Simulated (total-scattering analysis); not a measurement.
# Neighbours and bond angles in glassy 60Al₂O₃–40SiO₂ (mol %)

Glassy 60Al₂O₃–40SiO₂ (mol %) at 300 K, in a periodic box of 63 atoms; ab initio molecular dynamics, DFT, PBE, plane waves, PAW, Langevin thermostat, no spin, fixed volume, run in the unnamed code. The density is 2.75 g/cm³, the mean pressure −0.6 GPa. All curves are averages over 1.7 ps. Such a short run of a small cell gives bond lengths well, but not slow rearrangements or the number of rare bonds. How it was made: atoms packed at random with minimum distances, then run at 3200, 1980 and 1060 K in turn at this level with a cheaper basis. A quench of picoseconds leaves more of the melt's disorder than a real glass has.

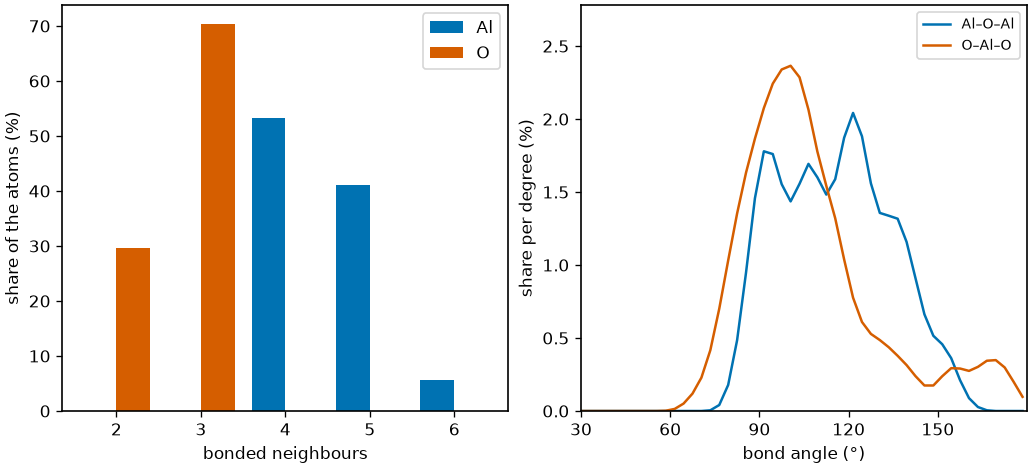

Two atoms count as bonded up to 2.56 Å for Al–O and 2.08 Å for Si–O, each the first minimum of its pair function. Si has no bars, having too few atoms. 53 % of the Al atoms have four neighbours (4.52 on average). 70 % of the O atoms have three neighbours (2.70 on average). Four in five Al–O–Al angles lie between 89° and 139°. The O–Al–O angle is most often about 100°.

Unless a measurement is named, the values are calculated.

The run (unnamed code, dynamics of 1500 steps, PBE, Al6Si2O13, 63 atoms, k-mesh 1×1×1, cutoff 420 eV) took 5 min on 1 × NVIDIA GB200 (shared by up to 3 runs) with 16 threads of Arm Neoverse V2, shared host.
